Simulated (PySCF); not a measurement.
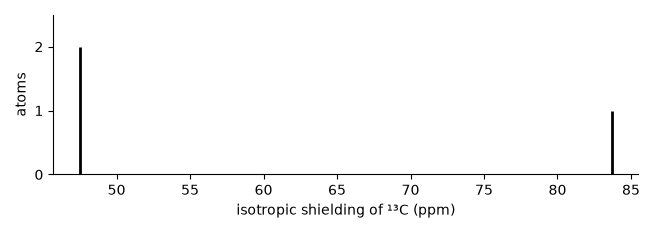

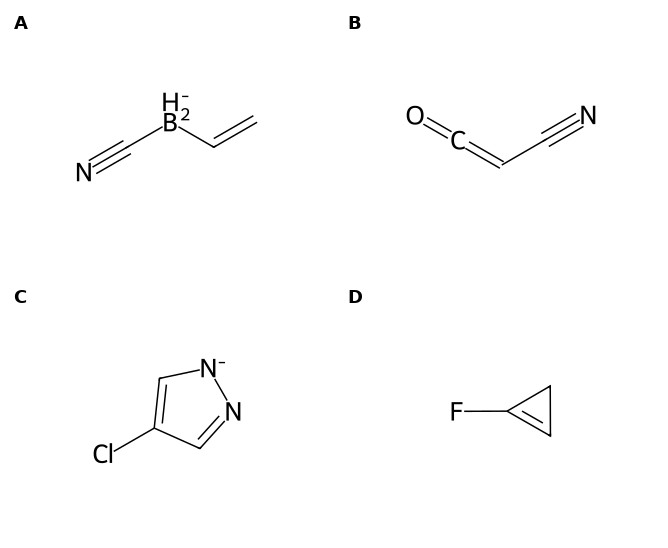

The sticks are computed shieldings of one of the molecules, for one fixed geometry (PBE0-D3(BJ)/def2-SVP) with near-equal lines merged to their mean. Low shielding means a high chemical shift. Method: GIAO HF/pcSseg-2 NMR shielding, non-relativistic, gas phase (PySCF 2.14.0).

Question: Which molecule gives this pattern?

Answer: C, `Clc1cn[n-]c1`. Its 3 C atoms give lines at 47.5 (2 atoms), 83.7 ppm.

Run times: 4 timed runs behind this (HF/pcSseg-2 NMR shielding; inputs of 6 to 10 atoms) needed 3.7 to 13 s of wall time each, on one thread (processor not recorded).
